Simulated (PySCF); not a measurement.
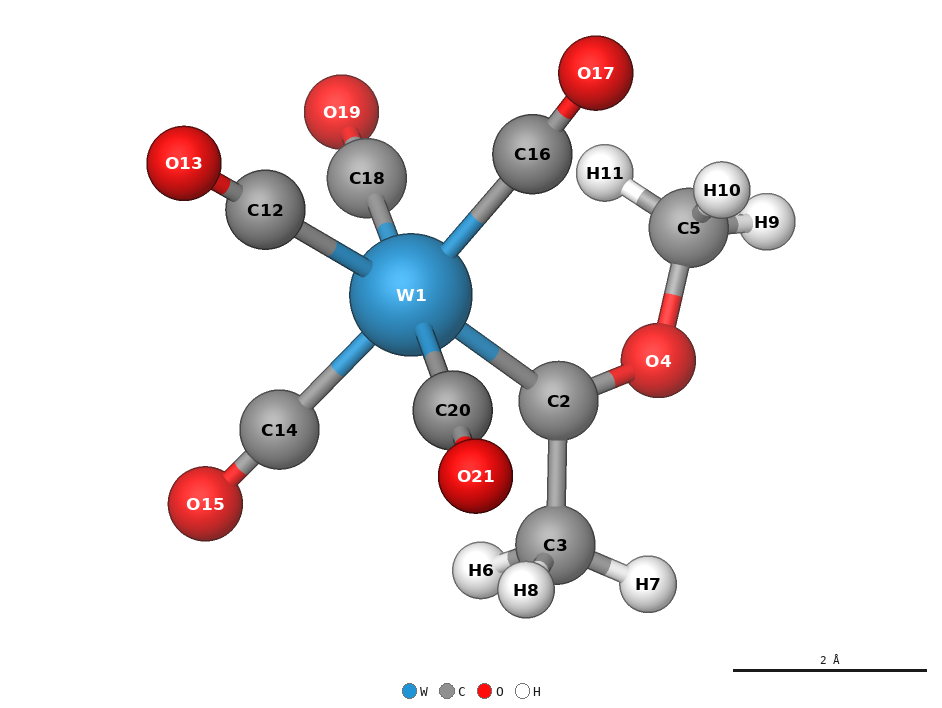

Numbered structure. The species is neutral and a spin singlet. The geometry was computed by an optimisation with PBE0-D3(BJ)/def2-SVP. No frequency run is at hand to confirm it as a minimum.

Give the bond lengths. Leave out bonds to hydrogen.

| bond | length (Å) |
| --- | --- |
| W1–C2 | 2.187 |
| W1–C12 | 2.058 |
| W1–C14 | 2.062 |
| W1–C16 | 2.059 |
| W1–C18 | 2.062 |
| W1–C20 | 2.064 |
| C2–C3 | 1.499 |
| C2–O4 | 1.305 |
| O4–C5 | 1.418 |
| C12–O13 | 1.146 |
| C14–O15 | 1.146 |
| C16–O17 | 1.148 |
| C18–O19 | 1.147 |
| C20–O21 | 1.145 |

Cost: the PBE0-D3(BJ)/def2-SVP geometry optimisation behind this (21 atoms in its input) took 6.6 min (wall time) on 2 threads of AMD EPYC 9R45, with a peak memory of 2 GiB. The host was shared with other jobs.
